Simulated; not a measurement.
# The band structure of 1T-ZrS₂ bilayer

1T-ZrS₂ bilayer; a = 3.598 Å in the plane. The plot shows bands taken from a PBEsol calculation by the program (a plane-wave cutoff of 420 eV and 18 × 18 × 1 k-points). Zero is the top of the valence band.

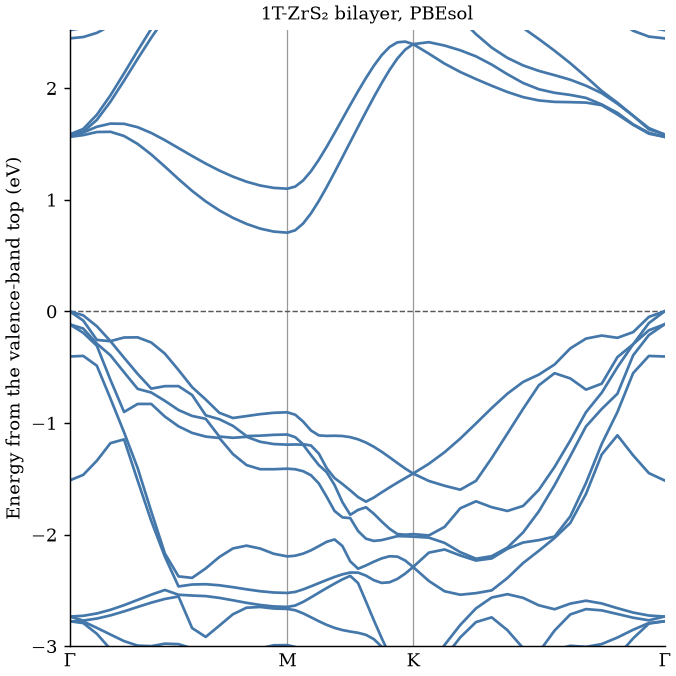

## Questions

1. Where on the path does the valence band peak?
2. Where is the bottom of the conduction band?
3. Is the gap on this path direct, and how large is it?

## Answers

1. At Γ.
2. At M.
3. Indirect, 0.70 eV; the smallest vertical gap is 1.56 eV.

PBEsol as a rule gives too small a gap, so the measured one is probably larger.

Run time: 34 s on 4 threads of Arm Neoverse V1, shared host (SCF, bands and DOS, PBEsol-D3(BJ), ZrS2, 6 atoms, k-mesh 18×18×1, cutoff 420 eV).
